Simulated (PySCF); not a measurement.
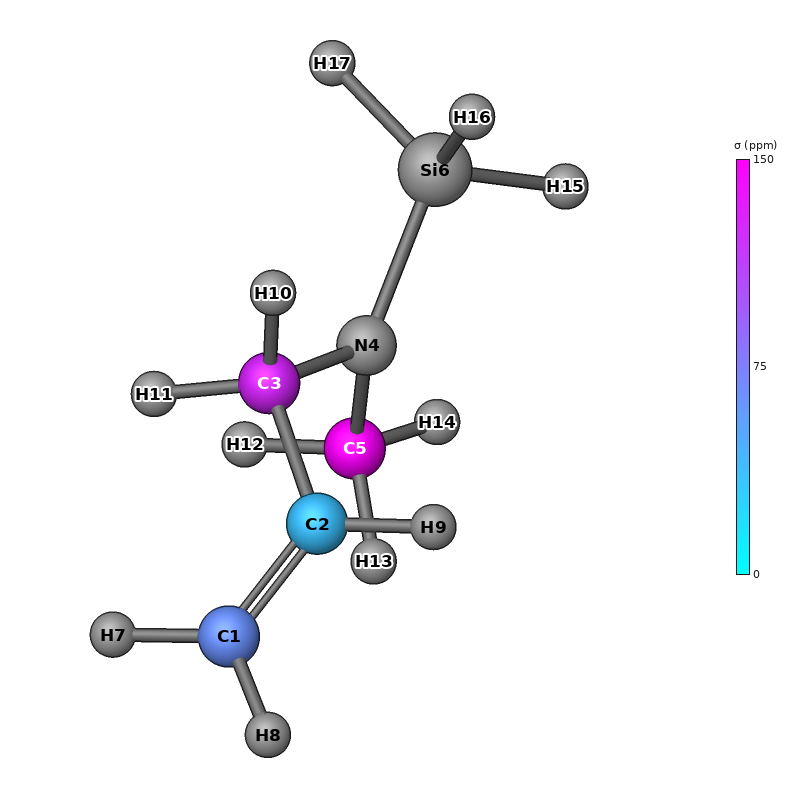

Atoms are coloured by their isotropic NMR shieldings (C only, the others grey). The geometry was computed by an optimisation with GFN2-xTB. No frequency run is at hand to confirm it as a minimum. Method: GIAO PBE0/pcSseg-1 NMR shielding, non-relativistic, gas phase (PySCF 2.14.0).

Which C atom is the most shielded (lowest chemical shift)?

C5 (149.1 ppm).

Which C atom is the least shielded (highest chemical shift)?

C2 (36.8 ppm).

How wide is the range of C shifts?

112.3 ppm.

List the isotropic NMR shieldings of the C atoms.

```csv
atom,σ (ppm)
C1,63.3
C2,36.8
C3,127.0
C5,149.1
```

The geometry is semi-empirical. Around Si such bond lengths and angles can be off by a tenth of an ångström or more and by several degrees, and values that hang on the shape move with them.

The PBE0/pcSseg-1 NMR shielding run behind this (17 atoms in its input) took 20 s on one thread (processor not recorded).
